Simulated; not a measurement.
# Run report: C2H8B, geometry relaxation

The run: geometry relaxation of C2H8B, multiplicity 2. Method and program: UKS LDA/6-31G*.

The input holds or restrains some coordinates. It belongs to a series of runs on one base structure; here: pulled along the bonds that form and break, towards end A. Figures and captions count atoms from 1; the log counts them from 0 in places.

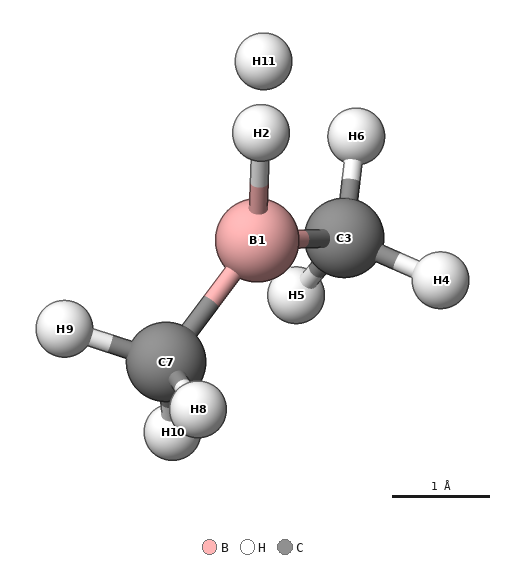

The starting structure (ball-and-stick view, seen at a tilt; atoms are numbered from 1 in the order of the input). Bond lengths as drawn: B–C 1.60 Å, B–H 1.44 Å and C–H 1.11 Å.

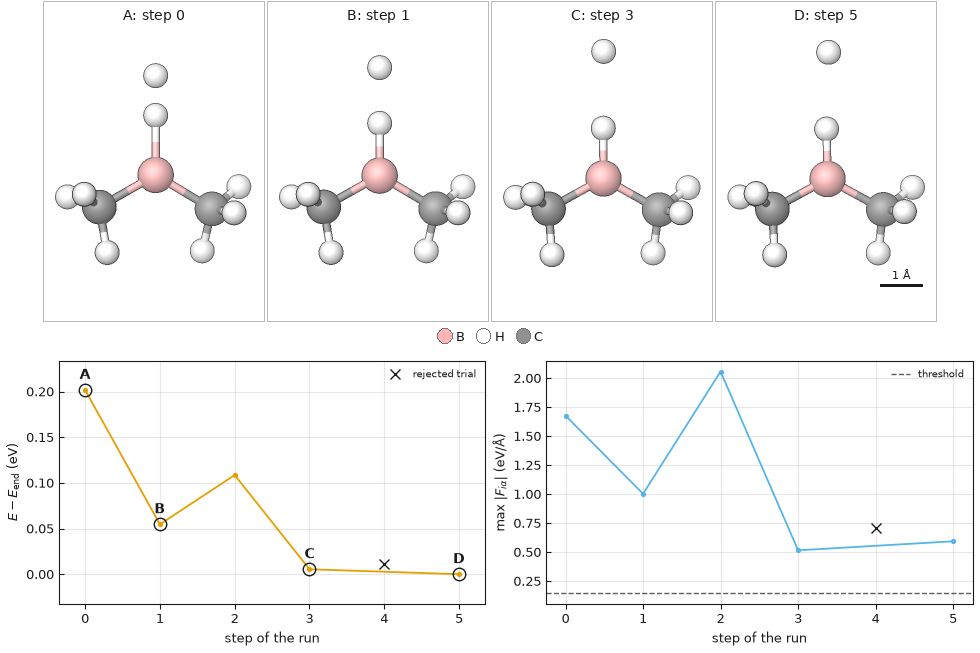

Frames of the restrained relaxation (ball-and-stick view, seen at a tilt) above the curves, on which the letters mark them (the first geometry is step 0 here and step 1 in the log).

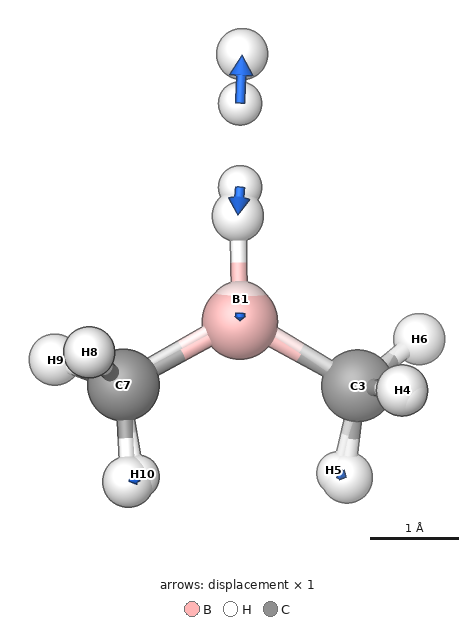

Start (faint) and end (solid) with the displacements as blue arrows, at true length (ball-and-stick view, seen at a tilt). The two geometries are laid on each other by the best rigid fit. After 5 geometry steps the energy has fallen by 0.202 eV. Largest force component: 1.7 eV/Å at the start, 0.59 eV/Å at the end. The line search rejected the trial step at point 4 (counted from 0) and went back. The atom that moves furthest after the best rigid fit is H11 (0.57 Å). Largest moves by element: H 0.57 Å, B 0.10 Å, C 0.05 Å. Distances before and after: B1–H2 1.440 → 1.206 Å, B1–C3 1.600 → 1.551 Å, C3–H6 1.110 → 1.105 Å. Among the angles that change: B1–C7–H10 109.5° → 115.4°, H8–C7–H9 109.4° → 103.8°, B1–C3–H6 109.5° → 115.1°. (Atoms are counted from 1 in the order of the input.)

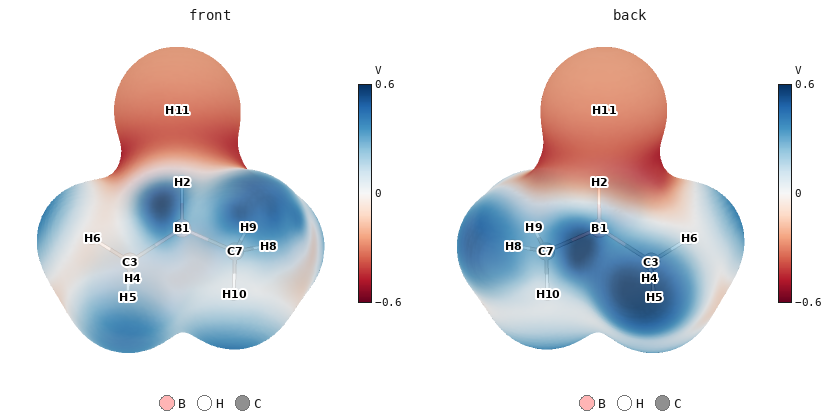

The electrostatic potential painted on the density surface at 0.001 e/bohr³, seen at a tilt and from behind; the colour scale runs from red (negative) to blue (positive).

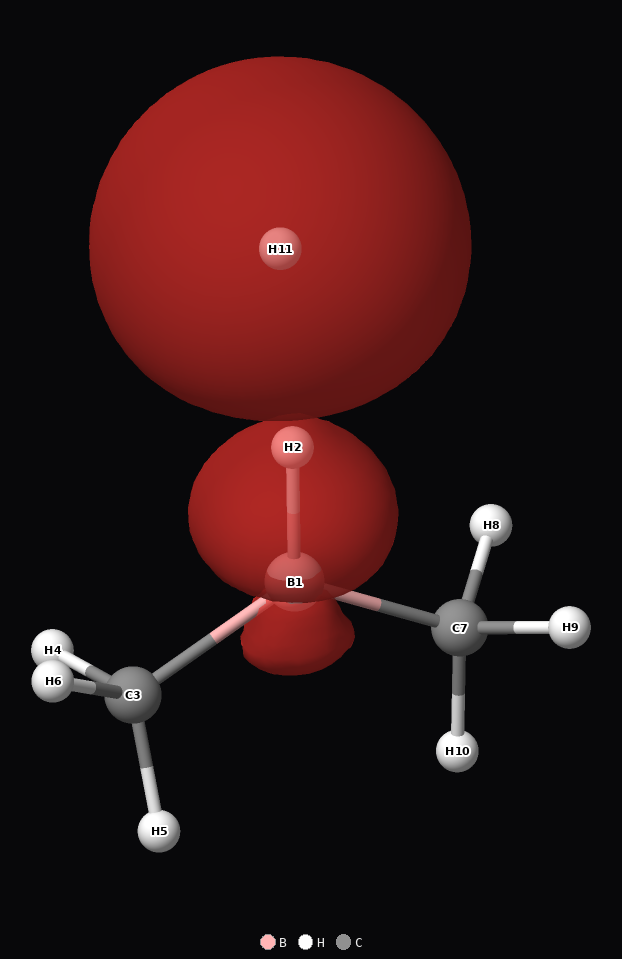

Isosurfaces of the spin density at +0.008 (red) and −0.008 e/Å³ (blue), seen at a tilt. The unpaired spin (1 electron) lies mostly on H11 (about 0.9), in electrons by Hirshfeld's partition. Only one sign reaches the isovalue.

These pictures come from the run below.

### Input
```yaml
crystal:
  periodic: [false, false, false]
  atoms:
    - { symbol: B, position_ang: [0.0, 0.0, 0.0] }
    - { symbol: H, position_ang: [0.0, 0.0, 1.44] }
    - { symbol: C, position_ang: [1.3856, 0.0, -0.8] }
    - { symbol: H, position_ang: [1.7152, -1.0462, -0.9702] }
    - { symbol: H, position_ang: [1.2491, 0.508, -1.7774] }
    - { symbol: H, position_ang: [2.1552, 0.5381, -0.2082] }
    - { symbol: C, position_ang: [-1.3856, 0.0, -0.8] }
    - { symbol: H, position_ang: [-1.9458, -0.9305, -0.5708] }
    - { symbol: H, position_ang: [-1.9898, 0.8797, -0.4946] }
    - { symbol: H, position_ang: [-1.1839, 0.0508, -1.8903] }
    - { symbol: H, position_ang: [0.0, 0.0, 2.4] }
magnetization:
  spin_polarized: true
  initial_magnetization: 1
basis:
  gaussian: { orbitals: "6-31G*" }
hamiltonian:
  xc: lda
relax:
  f_tol: 0.15
  max_steps: 25
  restrain:
    - { distance: [1, 10], at: 1.86, k: 30.0 }
    - { distance: [0, 1], at: 1.19, k: 30.0 }
output:
  orbitals: {}
```

Launch command:
```bash
dft run input.yaml --threads 1 --pin off --max-ram 2048MiB --backend cpu --events-out ev --progress --plain --runs-dir out
```

### The program's output
```
The last accepted step is kept in [file] (removed where the run ends without a failure and the disk answers)
Engine: dft, aarch64-unknown-linux-gnu
Functional definition: SPW92
  exchange = slater_x
  correlation = pw_c
839 factors; their error is unknown
mean field evaluation 1: about -2837.9650 eV, gradient 4.6e1 eV
mean field evaluation 2: about -2826.3317 eV, gradient 6.2e1 eV
mean field evaluation 4: about -2847.8069 eV, gradient 1.6e0 eV
mean field evaluation 8: about -2847.8237 eV, gradient 1.9e-2 eV
mean field evaluation 16: about -2847.7695 eV, gradient 8.4e-5 eV
mean field -2847.76946619 eV, -104.6535975949 hartree, gradient 6.4e-6 eV, S^2 0.752034; 1 other end points of the search recorded, 0 dependent functions left out
the calculation of the forces begins
reference -2847.76948939 eV, -104.6535984476 hartree; 13, 12 occupied and 48, 49 virtual orbitals, 839 factors
relax step   1: F+E_penalty+E_count = -2847.76946619 eV  Δ(F+E_penalty+E_count) = +0.000e0 eV  max|allowed force component| = 1.677e0 eV/Å  E_restraint = 13.08750000 eV  max|allowed force component, restraints' pulls added| = 3.498e1 eV/Å  Δτ_max = 0.0000 Å  (41 SCF iters, accepted)
  distance H 1 - H 10 = 0.9600 Å
  distance B 0 - H 1 = 1.4400 Å
these checks for a lower state are left out or cut short: starts, cluster_reference, orbital_swaps, neighbouring_geometries, increment
839 factors; their error is unknown
mean field -2847.91648480 eV, -104.6590004294 hartree, gradient 2.3e-5 eV, S^2 0.751130; 0 other end points of the search recorded, 0 dependent functions left out
the calculation of the forces begins
reference -2847.91650827 eV, -104.6590012919 hartree; 13, 12 occupied and 48, 49 virtual orbitals, 839 factors
relax step   2: F+E_penalty+E_count = -2847.91648480 eV  Δ(F+E_penalty+E_count) = -1.470e-1 eV  max|allowed force component| = 1.002e0 eV/Å  E_restraint = 4.05187140 eV  max|allowed force component, restraints' pulls added| = 1.765e1 eV/Å  Δτ_max = 0.1944 Å  (32 SCF iters, accepted)
  distance H 1 - H 10 = 1.3457 Å
  distance B 0 - H 1 = 1.2651 Å
these checks for a lower state are left out or cut short: starts, cluster_reference, orbital_swaps, neighbouring_geometries, increment
839 factors; their error is unknown
mean field evaluation 32: about -2847.9133 eV, gradient 1.9e-1 eV
mean field -2847.86258815 eV, -104.6570197639 hartree, gradient 1.3e-5 eV, S^2 0.750444; 0 other end points of the search recorded, 0 dependent functions left out
the calculation of the forces begins
reference -2847.86261232 eV, -104.6570206521 hartree; 13, 12 occupied and 48, 49 virtual orbitals, 839 factors
relax step   3: F+E_penalty+E_count = -2847.86258815 eV  Δ(F+E_penalty+E_count) = +5.390e-2 eV  max|allowed force component| = 2.057e0 eV/Å  E_restraint = 0.45110797 eV  max|allowed force component, restraints' pulls added| = 5.099e0 eV/Å  Δτ_max = 0.1948 Å  (28 SCF iters, accepted)
  distance H 1 - H 10 = 1.6906 Å
  distance B 0 - H 1 = 1.1530 Å
these checks for a lower state are left out or cut short: starts, cluster_reference, orbital_swaps, neighbouring_geometries, increment
839 factors; their error is unknown
mean field -2847.96569975 eV, -104.6608090455 hartree, gradient 1.3e-5 eV, S^2 0.750312; 0 other end points of the search recorded, 0 dependent functions left out
the calculation of the forces begins
reference -2847.96572441 eV, -104.6608099517 hartree; 13, 12 occupied and 48, 49 virtual orbitals, 839 factors
relax step   4: F+E_penalty+E_count = -2847.96569975 eV  Δ(F+E_penalty+E_count) = -1.031e-1 eV  max|allowed force component| = 5.152e-1 eV/Å  E_restraint = 0.00745016 eV  max|allowed force component, restraints' pulls added| = 2.814e-1 eV/Å  Δτ_max = 0.1972 Å  (27 SCF iters, accepted)
  distance H 1 - H 10 = 1.8587 Å
  distance B 0 - H 1 = 1.2122 Å
these checks for a lower state are left out or cut short: starts, cluster_reference, orbital_swaps, neighbouring_geometries, increment
839 factors; their error is unknown
mean field -2847.96047885 eV, -104.6606171809 hartree, gradient 2.2e-5 eV, S^2 0.750311; 0 other end points of the search recorded, 0 dependent functions left out
the calculation of the forces begins
reference -2847.96050344 eV, -104.6606180843 hartree; 13, 12 occupied and 48, 49 virtual orbitals, 839 factors
relax step   5: F+E_penalty+E_count = -2847.96047885 eV  Δ(F+E_penalty+E_count) = +5.221e-3 eV  max|allowed force component| = 7.059e-1 eV/Å  E_restraint = 0.00369569 eV  max|allowed force component, restraints' pulls added| = 3.130e-1 eV/Å  Δτ_max = 0.0702 Å  (26 SCF iters, rejected (line search))
  distance H 1 - H 10 = 1.8544 Å
  distance B 0 - H 1 = 1.2047 Å
these checks for a lower state are left out or cut short: starts, cluster_reference, orbital_swaps, neighbouring_geometries, increment
839 factors; their error is unknown
mean field -2847.97116297 eV, -104.6610098150 hartree, gradient 2.1e-5 eV, S^2 0.750313; 0 other end points of the search recorded, 0 dependent functions left out
the calculation of the forces begins
reference -2847.97118757 eV, -104.6610107191 hartree; 13, 12 occupied and 48, 49 virtual orbitals, 839 factors
relax step   6: F+E_penalty+E_count = -2847.97116297 eV  Δ(F+E_penalty+E_count) = -5.463e-3 eV  max|allowed force component| = 5.929e-1 eV/Å  E_restraint = 0.00404123 eV  max|allowed force component, restraints' pulls added| = 8.095e-2 eV/Å  Δτ_max = 0.0339 Å  (27 SCF iters, accepted)
  distance H 1 - H 10 = 1.8580 Å
  distance B 0 - H 1 = 1.2063 Å
839 factors; their error is unknown
mean field evaluation 64: about -2847.7819 eV, gradient 6.1e0 eV
mean field -2847.97116297 eV, -104.6610098150 hartree, gradient 2.1e-5 eV, S^2 0.750313; 1 other end points of the search recorded, 0 dependent functions left out
the calculation of the forces begins
reference -2847.97118757 eV, -104.6610107191 hartree; 13, 12 occupied and 48, 49 virtual orbitals, 839 factors
Total energy: -2847.97118757 eV, -104.6610107191 hartree
Atom 0 at     0.000603     0.015639    -0.097688 Å, force    -0.010348     0.099566    -0.551222 eV/Å
Atom 1 at    -0.033464    -0.030295     1.107251 Å, force     0.002479    -0.062779     0.592884 eV/Å
Atom 2 at     1.379711     0.053473    -0.807034 Å, force    -0.039890     0.072885    -0.037602 eV/Å
Atom 3 at     1.681653    -1.010255    -0.938043 Å, force    -0.005835    -0.032478     0.015581 eV/Å
Atom 4 at     1.343556     0.486068    -1.825656 Å, force     0.025471    -0.028391     0.027552 eV/Å
Atom 5 at     2.193455     0.520782    -0.223969 Å, force    -0.013835    -0.009662     0.004370 eV/Å
Atom 6 at    -1.360016    -0.001159    -0.847199 Å, force     0.039960    -0.057466    -0.025526 eV/Å
Atom 7 at    -1.941928    -0.899007    -0.551665 Å, force    -0.005642     0.013278     0.002159 eV/Å
Atom 8 at    -1.987483     0.846713    -0.501358 Å, force     0.020759     0.004491     0.012921 eV/Å
Atom 9 at    -1.294649     0.035388    -1.950653 Å, force    -0.010151     0.000934     0.028143 eV/Å
Atom 10 at     0.018563    -0.017447     2.964514 Å, force    -0.002968    -0.000378    -0.069259 eV/Å
Dipole moment:    -0.009061    -0.032305    -0.204860 e Å
```

### Trajectory as extended XYZ (Å, eV, eV/Å), 6 frames, from step=1 to step=6
```
11
Properties=species:S:1:pos:R:3:forces:R:3 step=1 energy=-2847.76947
B     0.0000    0.0000    0.0000   -0.0520  -0.1473  -1.6766
H     0.0000    0.0000    1.4400   -0.0179  -0.0317  -0.4773
C     1.3856    0.0000   -0.8000   -0.9874   0.5200   1.0453
H     1.7152   -1.0462   -0.9702    0.0529   0.0889   0.0122
H     1.2491    0.5080   -1.7774    0.1094  -0.1809  -0.0036
H     2.1552    0.5381   -0.2082    0.1541  -0.2663  -0.2001
C    -1.3856    0.0000   -0.8000    1.2312   0.0352   0.6100
H    -1.9458   -0.9305   -0.5708   -0.1505   0.2048   0.0295
H    -1.9898    0.8797   -0.4946   -0.1492  -0.2207  -0.0051
H    -1.1839    0.0508   -1.8903   -0.1999  -0.0142   0.0678
H     0.0000    0.0000    2.4000    0.0092   0.0122   0.5980
11
Properties=species:S:1:pos:R:3:forces:R:3 step=2 energy=-2847.91649
B    -0.0004   -0.0018   -0.0164   -0.0274  -0.0663  -1.0024
H    -0.0003   -0.0005    1.2487   -0.0293  -0.0534   0.0369
C     1.3790    0.0043   -0.7929   -0.7154   0.4095   0.5508
H     1.7147   -1.0428   -0.9690    0.0061   0.1569   0.0328
H     1.2506    0.5054   -1.7763    0.1316  -0.2093   0.0407
H     2.1575    0.5352   -0.2098    0.1116  -0.2244  -0.1193
C    -1.3772    0.0002   -0.7966    0.9095   0.0103   0.2112
H    -1.9467   -0.9270   -0.5701   -0.0925   0.2119   0.0488
H    -1.9907    0.8761   -0.4944   -0.0757  -0.2214   0.0247
H    -1.1866    0.0506   -1.8891   -0.2223  -0.0194   0.0937
H     0.0001    0.0002    2.5944    0.0039   0.0055   0.0821
11
Properties=species:S:1:pos:R:3:forces:R:3 step=3 energy=-2847.86259
B    -0.0005   -0.0016   -0.0543    0.0032  -0.0336  -1.8437
H    -0.0020   -0.0035    1.0987   -0.0412  -0.0682   2.0567
C     1.3728    0.0112   -0.7914   -0.3096   0.2582   0.0267
H     1.7134   -1.0365   -0.9680   -0.0388   0.1758   0.0351
H     1.2562    0.5007   -1.7790    0.1914  -0.1503  -0.0639
H     2.1593    0.5301   -0.2115    0.0615  -0.1564  -0.0532
C    -1.3677    0.0001   -0.8009    0.4112  -0.0086  -0.1833
H    -1.9471   -0.9206   -0.5687   -0.0166   0.1912   0.0472
H    -1.9900    0.8693   -0.4935    0.0105  -0.1966   0.0298
H    -1.1947    0.0500   -1.8921   -0.2730  -0.0134  -0.0673
H     0.0004    0.0006    2.7893    0.0013   0.0018   0.0159
11
Properties=species:S:1:pos:R:3:forces:R:3 step=4 energy=-2847.96570
B     0.0007    0.0273   -0.0835    0.0297  -0.1844  -0.5152
H    -0.0134   -0.0239    1.1276   -0.0363   0.0049   0.4516
C     1.3718    0.0362   -0.8152   -0.0265   0.2814  -0.0045
H     1.6882   -1.0195   -0.9676   -0.0519  -0.0147   0.0506
H     1.3159    0.4911   -1.8258    0.0466  -0.0775   0.0714
H     2.1807    0.5150   -0.2328    0.0302  -0.0526  -0.0428
C    -1.3561    0.0019   -0.8408    0.0827   0.0272  -0.0938
H    -1.9302   -0.9080   -0.5664   -0.0052   0.0473   0.0347
H    -1.9938    0.8471   -0.5083   -0.0216  -0.0298   0.0157
H    -1.2620    0.0425   -1.9448   -0.0474  -0.0007   0.1036
H    -0.0018   -0.0099    2.9862   -0.0003  -0.0011  -0.0712
11
Properties=species:S:1:pos:R:3:forces:R:3 step=5 energy=-2847.96048 accepted=F
B     0.0107    0.0225   -0.0847   -0.2790   0.0432  -0.7059
H    -0.0826   -0.0250    1.1154    0.2070  -0.0386   0.6350
C     1.3808    0.0529   -0.8120   -0.0344   0.1110   0.0449
H     1.6723   -1.0124   -0.9527    0.0025  -0.0228   0.0175
H     1.3348    0.4933   -1.8293   -0.0035  -0.0602   0.1056
H     2.2014    0.5154   -0.2370    0.0474  -0.0139   0.0113
C    -1.3492   -0.0020   -0.8404    0.0393  -0.0230  -0.0712
H    -1.9303   -0.9026   -0.5496    0.0042   0.0371   0.0264
H    -1.9820    0.8480   -0.5053    0.0396  -0.0396   0.0171
H    -1.2767    0.0298   -1.9427   -0.0157   0.0072  -0.0171
H     0.0209   -0.0200    2.9669   -0.0074  -0.0003  -0.0634
11
Properties=species:S:1:pos:R:3:forces:R:3 step=6 energy=-2847.97116
B     0.0006    0.0156   -0.0977   -0.0103   0.0996  -0.5512
H    -0.0335   -0.0303    1.1073    0.0025  -0.0628   0.5929
C     1.3797    0.0535   -0.8070   -0.0399   0.0729  -0.0376
H     1.6817   -1.0103   -0.9380   -0.0058  -0.0325   0.0156
H     1.3436    0.4861   -1.8257    0.0255  -0.0284   0.0276
H     2.1935    0.5208   -0.2240   -0.0138  -0.0097   0.0044
C    -1.3600   -0.0012   -0.8472    0.0400  -0.0575  -0.0255
H    -1.9419   -0.8990   -0.5517   -0.0056   0.0133   0.0022
H    -1.9875    0.8467   -0.5014    0.0208   0.0045   0.0129
H    -1.2946    0.0354   -1.9507   -0.0102   0.0009   0.0281
H     0.0186   -0.0174    2.9645   -0.0030  -0.0004  -0.0693
```

### Summary

| quantity | value |
| --- | --- |
| outcome | converged under the restraints of the input |
| total energy | −2847.9712 eV |
| mean-field energy | −2847.9712 eV |
| ⟨S²⟩ | 0.750 |
| largest force (length of the vector) at the end, held atoms and coordinates included | 0.596 eV/Å |
| hardware | 1 thread of Arm Neoverse V2, 24 GiB of memory available, shared host |
| wall time | 8.5 s |
| peak memory | 0.12 GiB |
